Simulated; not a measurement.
## Atomic calculation, with input and output: Ne³⁺

Ne³⁺ (Z = 10, 7 electrons) in the configuration 1s1.75 2s2 2p3 3s0.25 (1s: 1 up, 0.75 down, 2p: 3 up, 0 down, 3s: 0.25 up, 0 down). Computed at this level: non-relativistic Kohn-Sham, LDA (Slater exchange, Perdew-Wang correlation), spin-polarised, spherical densities, point nucleus (the in-house radial solver).

Log:
```
1s      1   1.0000         -34.49284401
2s      1   1.0000          -4.08211443
2p      1   3.0000          -3.30094261
3s      1   0.2500          -1.12036303
1s      2   0.7500         -34.04377073
2s      2   1.0000          -3.76231662
2p      2   0.0000          -2.94877383
3s      2   0.0000          -1.04723917
Etot -115.41047808810075
Ekin 115.08165480995105
Encl -261.55233495906646
Eh 40.34167194614129
Exc -9.281469885126619
err 6.105516691059822e-10
it 13
```

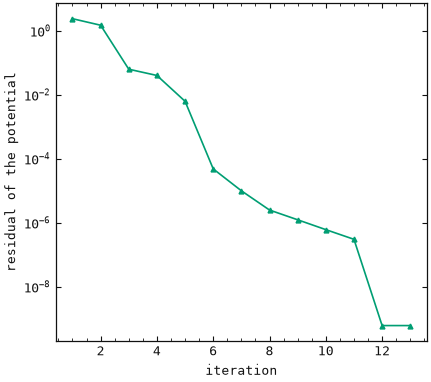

Convergence: residual of the potential against the iteration. The residual falls almost steadily, with no more than small rises or pauses. It goes from 2.4 to 6.1×10⁻¹⁰ in 13 steps.

Orbitals:

| orbital | occupation | energy (eV) | ⟨r⟩ (bohr) | outer maximum (bohr) |
| --- | --- | --- | --- | --- |
| 1s up | 1 | −938.598 | 0.1575 | 0.103 |
| 1s down | 0.75 | −926.378 | 0.1574 | 0.103 |
| 2s up | 1 | −111.080 | 0.7760 | 0.633 |
| 2s down | 1 | −102.378 | 0.7985 | 0.645 |
| 2p up | 3 | −89.823 | 0.7182 | 0.535 |
| 2p down | 0 | −80.240 | 0.7523 | 0.553 |
| 3s up | 0.25 | −30.487 | 2.285 | 2.06 |
| 3s down | 0 | −28.497 | 2.375 | 2.14 |

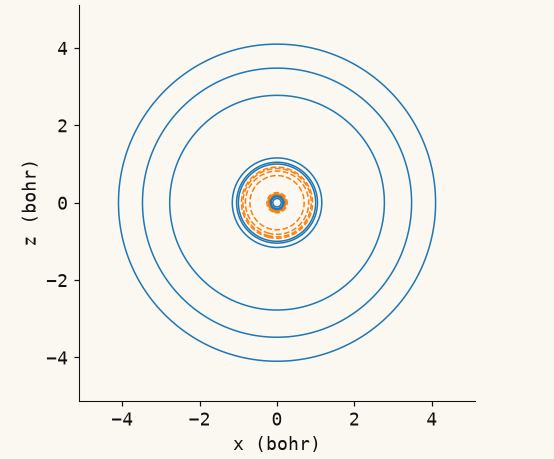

The 3s orbital of up spin. In the xz plane through the nucleus, contours of ψ are drawn, solid for positive and dashed for negative values, each about twice the one before. The radial function comes from the spherical calculation and is multiplied by a real spherical harmonic; the overall sign is chosen so that the largest lobe of P(r) is positive. It has no angular node and 2 radial nodes, at r = 0.210 and 0.957 bohr. The outermost maximum of P² lies at 2.06 bohr, ⟨r⟩ = 2.29 bohr, 90 % of the charge lies within 3.35 bohr, and the eigenvalue is −30.5 eV, with 0.25 electrons in the shell for this spin.

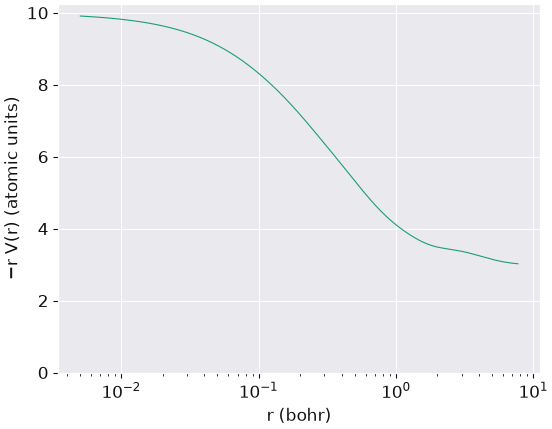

The screened charge −r V(r) of the Kohn-Sham potential of spin up. Close to the nucleus it reaches 9.91, near the nuclear charge 10. It falls through 6.5, midway between the nuclear and the ionic charge, at r = 0.28 bohr, and stands at 3.02 at the end of the plot (r = 7.7 bohr); the net charge is +3. The exact potential would level off one unit above the net charge.

The input:
```
Z 10
configuration 1s1.75 2s2 2p3 3s0.25
relativity non-relativistic
functional lda,pw
spin polarised
nucleus point
```

Energies in input and log are in hartree, lengths in bohr.

Launched within a batch (the task file carries these settings):
```bash
python <driver script> task.json out
```

Summary:

```tsv
quantity	value
outcome	converged
total energy	−115.410478 hartree
kinetic energy	115.081655 hartree
electron–nucleus energy	−261.552335 hartree
Hartree energy	40.341672 hartree
exchange–correlation energy	−9.281470 hartree
radius at density 0.001 e/bohr³	2.76 bohr
SCF iterations	13
hardware	1 CPU thread, shared host
```

Cost: the run behind this needed 0.06 s (wall time) on one thread (processor not recorded).
